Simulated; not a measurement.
**BClH6OSi2 (SMILES [SiH3][SiH2]OBCl): density, localisation and related maps**

```csv
atom,x (Å),y (Å),z (Å)
B,2.6256,-0.7173,-1.0297
Cl,3.6784,-0.3884,0.3788
O,1.3192,-0.9258,-0.8761
Si,0.9164,-0.6599,2.5184
Si,0.1233,-1.0043,0.3279
H,1.9056,-1.7019,2.9081
H,1.4960,0.7017,2.6793
H,-0.2815,-0.7794,3.4075
H,-0.4955,-2.3527,0.1988
H,-0.8876,0.0275,-0.0341
H,3.1415,-0.7426,-2.1144
```

Geometry: B3LYP-D3(BJ)/def2-SVP.

The calculation used isolated molecule in a Gaussian basis; Kohn-Sham density functional theory, functional PBE0.

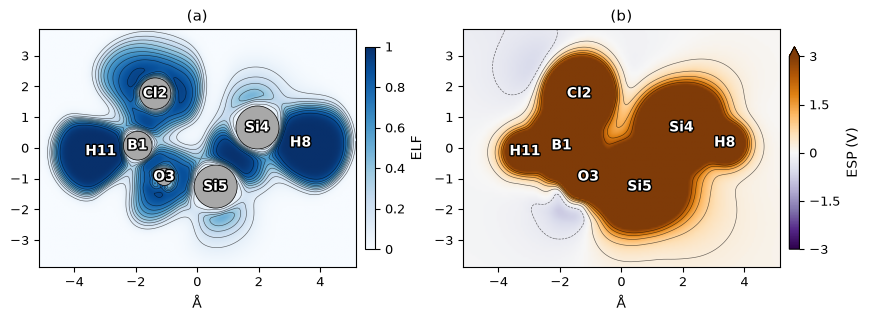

Figure 1. (a) electron localisation function; (b) electrostatic potential on the plane of atoms Si5, Si4 and H8. Grey discs cover the atomic cores in the ELF map.

**Read the bonding off the picture.**

Atoms in the plane: B, Cl, O, Si and H. B–O (1.33 Å): the ELF peaks at about 0.90 between the atoms; a polar covalent bond. Si–O (1.70 Å): the ELF peaks at about 0.90 between the atoms: a shared but strongly polarised pair. B–Cl (1.79 Å): the ELF peaks at about 0.90 between the atoms, as expected for a shared but strongly polarised pair. Si–Si (2.35 Å): the ELF peaks at about 1 between the atoms: localised, covalent bonding. B–H (1.20 Å): the ELF climbs to about 1 towards the hydrogen, as it does in any bond to H: an ordinary covalent bond to hydrogen. The ELF also peaks beside O3 and Cl2, away from the bonds: lone-pair regions. In this plane, outside the dense part of the molecule, the potential is most negative (−0.8 V) near O3.

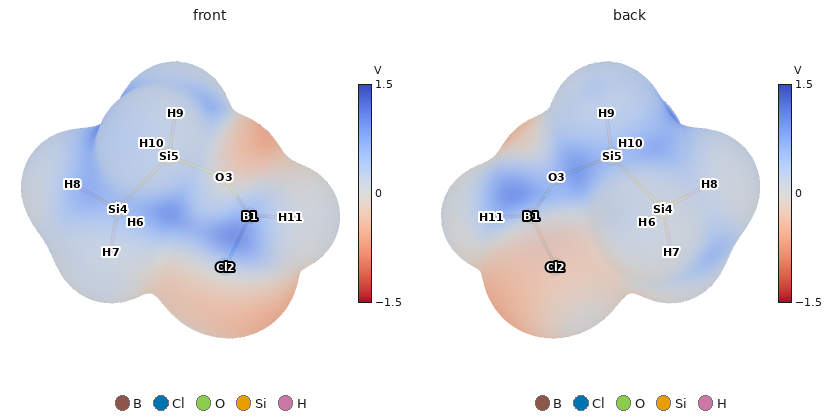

Figure 2. The molecular electrostatic potential painted on the density surface at 0.001 e/bohr³, seen from the front and from behind; the colour scale runs from red (negative) to blue (positive).

**Which sites attract a positive test charge, and which a negative one?**

A positive charge is drawn to the negative regions and a negative charge to the positive ones. The most negative region (about −0.5 V) lies over Cl2 and O3, the most positive (about +1.0 V) over B1 and Si5.

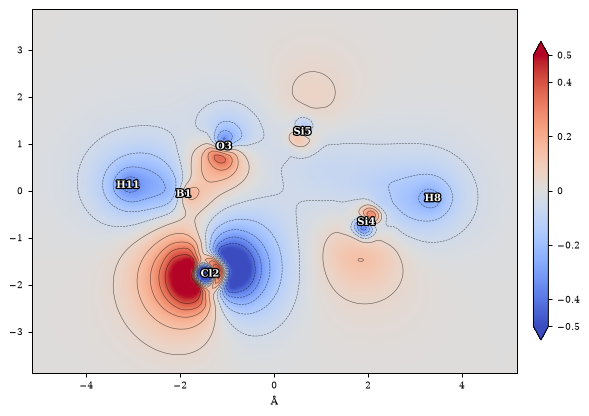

Figure 3. The HOMO−1 on the plane of atoms O3, Si5 and Si4 (values in Å⁻³ᐟ²; the overall sign is arbitrary).

**Where does this orbital lie, and at what energy?**

Its weight (Hirshfeld) is mainly on Cl2 (about 65 %), Si4 (about 10 %) and B1 (about 5 %). Its energy is −9.04 eV.

Run time: the run behind this (11 atoms in its input) needed 7.8 s of wall time on 2 threads of Intel Xeon Platinum 8488C (Sapphire Rapids). The command was `dft run input.yaml --threads 2 --pin off --max-ram 4350MiB --events-out events.jsonl --progress --plain --runs-dir runs`. The host was shared, and the program was a development build.
